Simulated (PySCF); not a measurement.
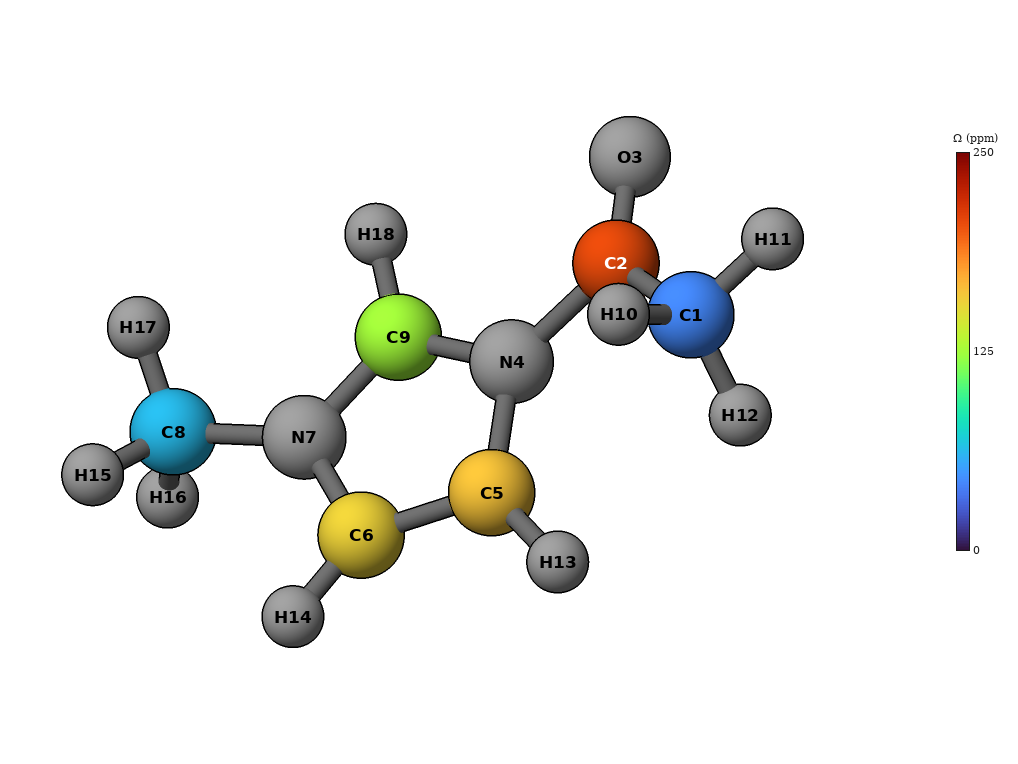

The C atoms are coloured by the span of their shielding tensor. Charge +1, singlet. Geometry: a frame of a GFN2-xTB molecular-dynamics simulation, not a minimum. Properties computed with GIAO PBE0/pcSseg-1 NMR shielding, non-relativistic, gas phase (PySCF 2.14.0). Principal shieldings σ11 ≤ σ22 ≤ σ33, span Ω = σ33 − σ11, skew κ = 3(σiso − σ22)/Ω.

### Which C atom has the most anisotropic shielding?

C2, with a span of 205 ppm.

Give the shielding tensors of the C atoms.

| atom | σ11 | σ22 | σ33 | σiso | Ω | κ |
| --- | --- | --- | --- | --- | --- | --- |
| C1 | 144.0 | 150.0 | 187.3 | 160.4 | 43.3 | 0.72 |
| C2 | −109.7 | 71.8 | 95.6 | 19.2 | 205.4 | −0.77 |
| C5 | −31.3 | 53.7 | 131.0 | 51.1 | 162.3 | −0.05 |
| C6 | −23.2 | 41.3 | 132.6 | 50.2 | 155.8 | 0.17 |
| C8 | 127.9 | 136.0 | 191.1 | 151.6 | 63.3 | 0.74 |
| C9 | −5.3 | 28.3 | 120.1 | 47.7 | 125.5 | 0.46 |

Shieldings and span in ppm.

Cost: the PBE0/pcSseg-1 NMR shielding run behind this (18 atoms in its input) needed 86 s of wall time on one thread (processor not recorded).
